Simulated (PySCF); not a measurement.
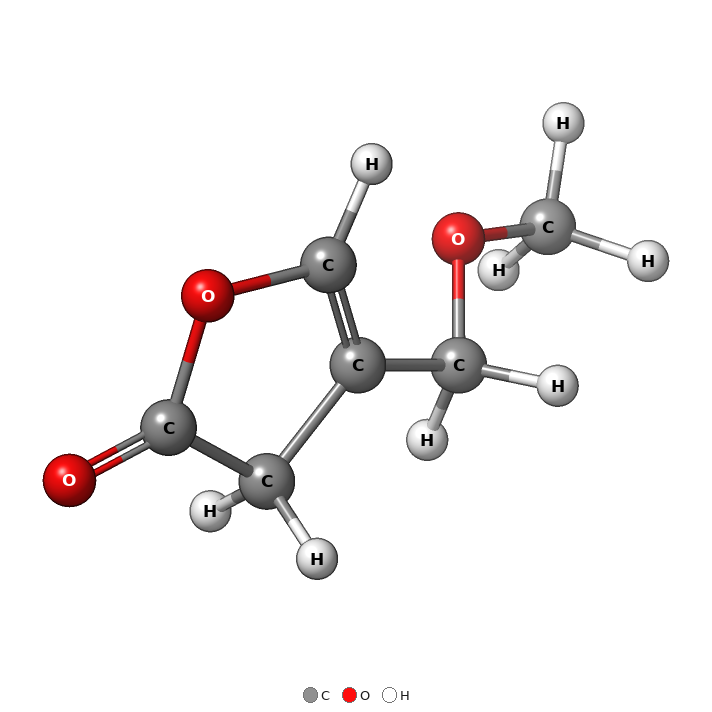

Geometry: a frame of a GFN2-xTB molecular-dynamics simulation, not a minimum. Method: PBE0/pcSseg-1, gas phase (PySCF 2.14.0).

What does the calculation give?

The species is C6H8O3 (`COCC1=COC(=O)C1`).
- dipole moment: 5.59 D
- HOMO energy (Kohn–Sham orbital): −7.17 eV
- LUMO energy (Kohn–Sham orbital): −0.40 eV
- HOMO–LUMO gap: 6.76 eV

Timing: the PBE0/pcSseg-1 NMR shielding run behind this (17 atoms in its input) took 86 s of wall time on one thread (processor not recorded).
